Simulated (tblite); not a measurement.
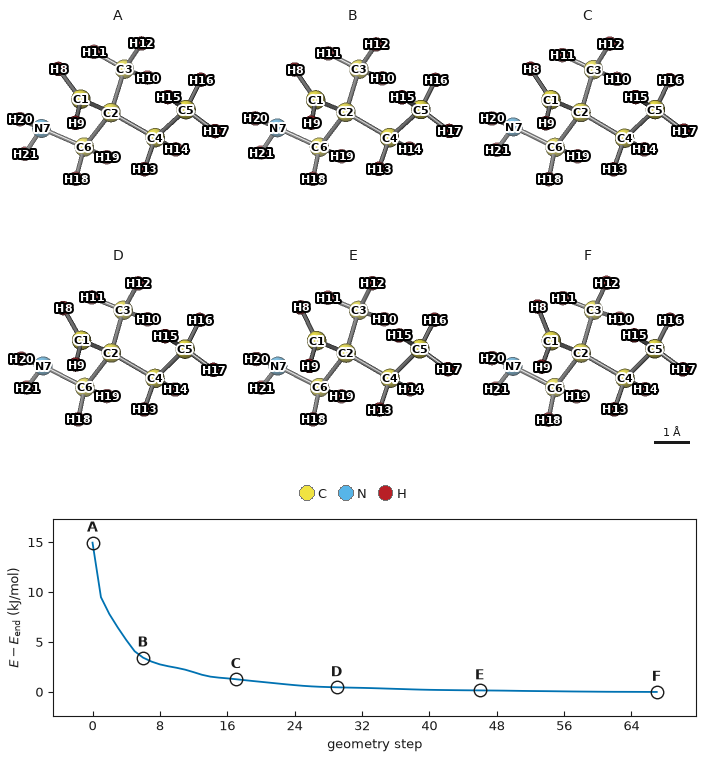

Frames of a relaxation of C$_{6}$H$_{14}$N (multiplicity 2), marked on the history of the run. Style: ball-and-stick. Shown at a tilt.

Theory: GFN2-xTB geometry optimisation, gas phase in tblite. 

What happens along the run?

Answer. The energy falls by 15.0 kJ/mol in 67 geometry steps. The atom that moves furthest after the best rigid fit is H8 (0.32 Å). Largest moves by element: H 0.32 Å, N 0.11 Å, C 0.05 Å. Some distances before and after: C1–C2 1.524 → 1.476 Å, C1–H8 1.094 → 1.072 Å, C3–H11 1.106 → 1.086 Å, N7–H20 1.029 → 1.016 Å. Among the angles between lasting bonds that change: N7–C6–H18 108.3° → 113.2°, C2–C6–N7 114.4° → 110.1°, C2–C4–C5 115.8° → 113.1°. From step 0 to 6: H18 moves most (0.08 Å), energy −11.5 kJ/mol. From step 6 to 17: H21 moves most (0.09 Å), energy −2.16 kJ/mol. From step 17 to 29: H8 moves most (0.09 Å), energy −0.81 kJ/mol. From step 29 to 46: H8 moves most (0.09 Å), energy −0.31 kJ/mol. From step 46 to 67: H9 moves most (0.09 Å), energy −0.15 kJ/mol.

```
step  E − E(0), kJ/mol
   0              0.00
   1             -5.47
   2             -7.16
   3             -8.51
   4             -9.75
   5            -10.88
   6            -11.52
   7            -11.92
   8            -12.20
   9            -12.39
  10            -12.55
  13            -13.24
  16            -13.60
  19            -13.86
  22            -14.12
  25            -14.35
  28            -14.47
  31            -14.54
  34            -14.60
  37            -14.68
  40            -14.75
  43            -14.78
  46            -14.81
  49            -14.83
  52            -14.87
  55            -14.90
  58            -14.92
  61            -14.94
  64            -14.95
  67            -14.96
```

Timing: the GFN2-xTB geometry optimisation behind this (21 atoms in its input) needed 0.44 s (wall time) on one thread of Intel Xeon at 2.6 GHz, with a peak memory of 0.18 GiB. The host was shared, so the time is rough.
